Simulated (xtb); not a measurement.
## Calculation of the molecule and its ions of CH₇BOSi (part 1 of 2)

System: CH₇BOSi.
Method: GFN1-xTB (xtb 6.7.1).

The run did not end well.

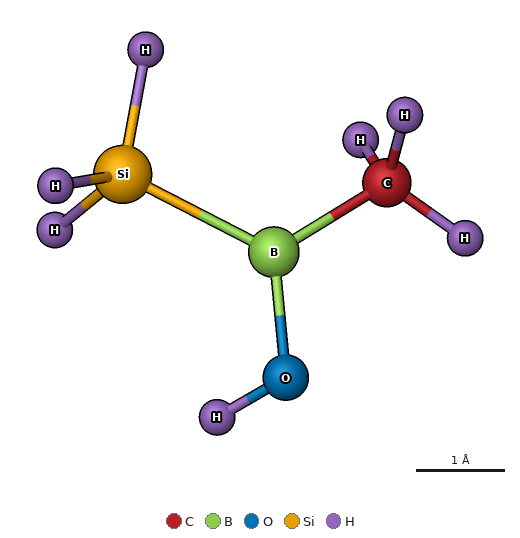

Fig. 1: The structure (ball-and-stick view, seen on its broad side). Bond lengths as drawn: B–C 1.59 Å, B–O 1.45 Å, B–Si 1.93 Å, C–H 1.10 to 1.11 Å, H–O 0.98 Å and H–Si 1.47 Å.

## What the run reported

```tsv
quantity	value
outcome	not converged
electrons treated	24
total energy	−13.880221 hartree
dispersion energy	−0.003183 hartree
basis functions	36
hardware	1 thread of Intel Xeon @ 2.50GHz (Skylake/Cascade Lake), 16 GiB of memory available, shared host
wall time	0.71 s
peak memory	0.078 GiB
```

## Diagnosis

The run did not converge. Its last values aren't those of a finished run.

## Input
```python
import subprocess
from rdkit import Chem
from rdkit.Chem import AllChem

mol = Chem.AddHs(Chem.MolFromSmiles("CB(O)[SiH3]"))
AllChem.EmbedMolecule(mol, randomSeed=811)
Chem.MolToXYZFile(mol, "mol.xyz")
run = subprocess.run(["xtb", "mol.xyz", "--vomega", "--gfn2", "-c", "0", "--json", "--norestart", "-P", "1"], capture_output=True, text=True)
print(run.stdout)
```

## File mol.xyz
```
11

C     -1.525337    0.181129    0.423648
B     -0.255238   -0.181182   -0.453399
O     -0.422728   -1.203174   -1.461392
Si     1.482793    0.428265    0.139580
H     -1.706447    1.258984    0.282511
H     -1.223143   -0.014238    1.477289
H     -2.430903   -0.367710    0.136564
H      0.344218   -1.813185   -1.434767
H      2.252282    1.058187   -0.936292
H      1.252823    1.397879    1.215536
H      2.231679   -0.744954    0.610722
```

Command:
```bash
python run_xtb.py
```

## What the program printed
```
* xtb version 6.7.1
   ID    Z sym.   atoms
    1    6 C      1
    2    5 B      2
    3    8 O      3
    4   14 Si     4
    5    1 H      5-11

           -------------------------------------------------
          |                Calculation Setup                |
           -------------------------------------------------

          program call               : xtb mol.xyz --vomega --gfn2 -c 0 --json --norestart -P 1
          coordinate file            : mol.xyz
          omp threads                :                     1

           -------------------------------------------------
          |                 G F N 1 - x T B                 |
           -------------------------------------------------

      * Hamiltonian:
        H0-scaling (s, p, d)           1.850000    2.250000    2.000000
        zeta-weighting                 0.000000
      * Dispersion:
        s8                             2.400000
        a1                             0.630000
        a2                             5.000000
        s9                             0.000000
      * Repulsion:
        kExp                           1.500000
        rExp                           1.000000
      * Coulomb:
        alpha                          2.000000
        third order                    atomic
        anisotropic                    false
      * Halogen bond correction:
        rad-scale                      1.300000
        damping                        0.440000

          ...................................................
          :                      SETUP                      :
          :.................................................:
          :  # basis functions                  36          :
          :  # atomic orbitals                  35          :
          :  # shells                           23          :
          :  # electrons                        24          :
          :  # halogen bonds                     0          :
          :  max. iterations                   250          :
          :  Hamiltonian                  GFN1-xTB          :
          :  restarted?                      false          :
          :  GBSA solvation                  false          :
          :  PC potential                    false          :
          :  electronic temp.          300.0000000     K    :
          :  accuracy                    1.0000000          :
          :  -> integral cutoff          0.2500000E+02      :
          :  -> integral neglect         0.1000000E-07      :
          :  -> SCF convergence          0.1000000E-05 Eh   :
          :  -> wf. convergence          0.2000000E-04 e    :
          :  Broyden damping             0.4000000          :
          :  net charge                          0          :
          :  unpaired electrons                  0          :
          ...................................................

 iter      E             dE          RMSdq      gap      omega  full diag
   1    -13.9550282 -0.139550E+02  0.697E+00    3.71       0.0  T
   2    -14.0006848 -0.456566E-01  0.404E+00    3.37       1.0  T
   3    -14.0013332 -0.648378E-03  0.856E-01    3.12       1.0  T
   4    -14.0031642 -0.183099E-02  0.338E-01    3.30       1.0  T
   5    -14.0040982 -0.934070E-03  0.951E-02    3.25       1.0  T
   6    -14.0041606 -0.623846E-04  0.211E-02    3.24       1.4  T
   7    -14.0041643 -0.365595E-05  0.194E-03    3.24      15.6  T
   8    -14.0041643 -0.180473E-07  0.441E-04    3.24      68.4  T
   9    -14.0041643 -0.485032E-09  0.293E-04    3.24     102.9  T
  10    -14.0041643 -0.603375E-09  0.923E-05    3.24     326.7  T
  11    -14.0041643 -0.735643E-10  0.304E-05    3.24     992.0  T

   *** convergence criteria satisfied after 11 iterations ***

         #    Occupation            Energy/Eh            Energy/eV
      -------------------------------------------------------------
         1        2.0000           -0.7685425             -20.9131
       ...           ...                  ...                  ...
         6        2.0000           -0.5378552             -14.6358
         7        2.0000           -0.5213806             -14.1875
         8        2.0000           -0.5154558             -14.0263
         9        2.0000           -0.4886380             -13.2965
        10        2.0000           -0.4821763             -13.1207
        11        2.0000           -0.4798939             -13.0586
        12        2.0000           -0.4129239             -11.2362 (HOMO)
        13                         -0.2938914              -7.9972 (LUMO)
        14                         -0.2069823              -5.6323
        15                         -0.1908760              -5.1940
        16                         -0.1778812              -4.8404
        17                         -0.1357106              -3.6929
       ...                                ...                  ...
        35                          1.3705784              37.2953
      -------------------------------------------------------------
                  HL-Gap            0.1190325 Eh            3.2390 eV
             Fermi-level           -0.3534076 Eh           -9.6167 eV

 SCC (total)                   0 d,  0 h,  0 min,  0.017 sec
 SCC setup                      ...        0 min,  0.000 sec (  0.690%)
 Dispersion                     ...        0 min,  0.000 sec (  0.241%)
 classical contributions        ...        0 min,  0.000 sec (  0.140%)
 integral evaluation            ...        0 min,  0.003 sec ( 16.805%)
 iterations                     ...        0 min,  0.005 sec ( 26.411%)
 molecular gradient             ...        0 min,  0.009 sec ( 53.664%)
 printout                       ...        0 min,  0.000 sec (  1.942%)

         :::::::::::::::::::::::::::::::::::::::::::::::::::::
         ::                     SUMMARY                     ::
         :::::::::::::::::::::::::::::::::::::::::::::::::::::
         :: total energy             -13.880221308381 Eh    ::
         :: gradient norm              0.065476607839 Eh/a0 ::
         :: HOMO-LUMO gap              3.239038742022 eV    ::
         ::.................................................::
         :: SCC energy               -14.004164302800 Eh    ::
         :: -> electrostatic           0.048812050805 Eh    ::
         :: repulsion energy           0.127126174035 Eh    ::
         :: dispersion energy         -0.003183179616 Eh    ::
         :: halogen bond corr.         0.000000000000 Eh    ::
         :: add. restraining           0.000000000000 Eh    ::
         :: total charge               0.000000000000 e     ::
         :::::::::::::::::::::::::::::::::::::::::::::::::::::

           -------------------------------------------------
          |        vertical delta SCC IP calculation        |
           -------------------------------------------------

 iter      E             dE          RMSdq      gap      omega  full diag
   1    -13.4719925 -0.134720E+02  0.134E+00    3.24       0.0  T
   2    -13.4860491 -0.140566E-01  0.885E-01    2.98       1.0  T
   3    -13.4873048 -0.125573E-02  0.584E-01    2.92       1.0  T
   4    -13.4873221 -0.172486E-04  0.162E-01    2.88       1.0  T
   5    -13.4873753 -0.532054E-04  0.301E-02    2.89       1.0  T
   6    -13.4873803 -0.506205E-05  0.109E-02    2.89       2.8  T
   7    -13.4873808 -0.418257E-06  0.219E-03    2.89      13.8  T
   8    -13.4873808 -0.129027E-07  0.424E-04    2.89      71.1  T
   9    -13.4873808 -0.427294E-09  0.637E-05    2.89     473.3  T
  10    -13.4873808 -0.150813E-10  0.301E-05    2.89    1001.8  T
     SCC iter.                  ...        0 min,  0.004 sec
     gradient                   ...        0 min,  0.005 sec
------------------------------------------------------------------------
empirical IP shift (eV):    4.8455
delta SCC IP (eV):    9.2169
------------------------------------------------------------------------
           -------------------------------------------------
          |        vertical delta SCC EA calculation        |
           -------------------------------------------------

 iter      E             dE          RMSdq      gap      omega  full diag
   1    -14.1075168 -0.141075E+02  0.295E+00    2.85       0.0  T
   2    -14.1763346 -0.688178E-01  0.162E+00    1.99       1.0  T
   3    -14.1812388 -0.490425E-02  0.122E+00    1.96       1.0  T
   4    -14.1843188 -0.308002E-02  0.669E-01    1.79       1.0  T
   5    -14.1850084 -0.689533E-03  0.433E-01    1.80       1.0  T
   6    -14.1859144 -0.905993E-03  0.288E-01    1.72       1.0  T
   7    -14.1888234 -0.290904E-02  0.362E-01    1.60       1.0  T
   8    -14.2190556 -0.302322E-01  0.103E+00    1.27       1.0  T
   9    -14.1853926  0.336630E-01  0.281E-01    1.75       1.0  T
  10    -14.1851662  0.226366E-03  0.307E-01    1.76       1.0  T
  11    -14.1844481  0.718151E-03  0.534E-01    1.76       1.0  T
  12    -14.1843648  0.832810E-04  0.577E-01    1.76       1.0  T
  13    -14.1844987 -0.133880E-03  0.510E-01    1.76       1.0  T
  14    -14.1847164 -0.217702E-03  0.420E-01    1.77       1.0  T
  15    -14.1851177 -0.401288E-03  0.315E-01    1.76       1.0  T
  16    -14.1857551 -0.637372E-03  0.257E-01    1.73       1.0  T
  17    -14.1859796 -0.224560E-03  0.254E-01    1.72       1.0  T
  18    -14.1851698  0.809849E-03  0.306E-01    1.76       1.0  T
  19    -14.1850232  0.146534E-03  0.334E-01    1.76       1.0  T
  20    -14.1851260 -0.102778E-03  0.314E-01    1.76       1.0  T
  21    -14.1854455 -0.319437E-03  0.273E-01    1.75       1.0  T
  22    -14.1859871 -0.541676E-03  0.254E-01    1.72       1.0  T
  23    -14.1876802 -0.169304E-02  0.309E-01    1.64       1.0  T
  24    -14.1902519 -0.257175E-02  0.417E-01    1.56       1.0  T
  25    -14.1978128 -0.756091E-02  0.647E-01    1.44       1.0  T
  26    -14.2735855 -0.757727E-01  0.158E+00    1.08       1.0  T
  27   -147.1394370 -0.132866E+03  0.319E+01    0.36       1.0  T
  28   -203.6415612 -0.565021E+02  0.341E+01    0.39       1.0  T
  29   -208.7514766 -0.510992E+01  0.341E+01    0.38       1.0  T
  30   -214.8804750 -0.612900E+01  0.341E+01    0.35       1.0  T
  31   -216.5139346 -0.163346E+01  0.341E+01    0.34       1.0  T
  32   -217.8933458 -0.137941E+01  0.341E+01    0.33       1.0  T
  33   -220.3741167 -0.248077E+01  0.340E+01    0.29       1.0  T
  34   -218.6886512  0.168547E+01  0.341E+01    0.32       1.0  T
  35   -218.0826386  0.606013E+00  0.341E+01    0.32       1.0  T
  36   -223.3915845 -0.530895E+01  0.342E+01    0.33       1.0  T
  37   -213.6062883  0.978530E+01  0.344E+01    0.22       1.0  T
  38   -214.5851636 -0.978875E+00  0.345E+01    0.24       1.0  T
  39   -218.2966805 -0.371152E+01  0.349E+01    0.35       1.0  T
  40   -167.1103818  0.511863E+02  0.337E+01    0.41       1.0  T
  41   -215.3657044 -0.482553E+02  0.391E+01    1.85       1.0  T
  42   -218.1795475 -0.281384E+01  0.358E+01    0.34       1.0  T
  43   -198.9401659  0.192394E+02  0.357E+01    0.17       1.0  T
  44   -117.4775285  0.814626E+02  0.306E+01    0.40       1.0  T
  45   -223.5007281 -0.106023E+03  0.365E+01    1.65       1.0  T
  46   -212.5524195  0.109483E+02  0.489E+01    1.72       1.0  T
  47   -222.2682931 -0.971587E+01  0.503E+01    0.50       1.0  T
  48   -211.8097818  0.104585E+02  0.767E+01    4.24       1.0  T
  49   -226.0549839 -0.142452E+02  0.535E+01    0.27       1.0  T
  50   -214.2640690  0.117909E+02  0.409E+01    1.43       1.0  T
  51    -13.4125324  0.200852E+03  0.854E+00    0.97       1.0  T
  52    -12.0484028  0.136413E+01  0.983E+00    1.17       1.0  T
  53   -214.1539897 -0.202106E+03  0.695E+01    1.61       1.0  T
  54   -209.9934741  0.416052E+01  0.155E+02   12.10       1.0  T
  55   -210.6685232 -0.675049E+00  0.749E+01    5.74       1.0  T
  56   -213.8238212 -0.315530E+01  0.104E+02    0.80       1.0  T
  57   -211.3300444  0.249378E+01  0.128E+02    8.79       1.0  T
  58   -220.6947027 -0.936466E+01  0.502E+01    1.03       1.0  T
  59   -207.7622316  0.129325E+02  0.266E+02  127.31       1.0  T
```
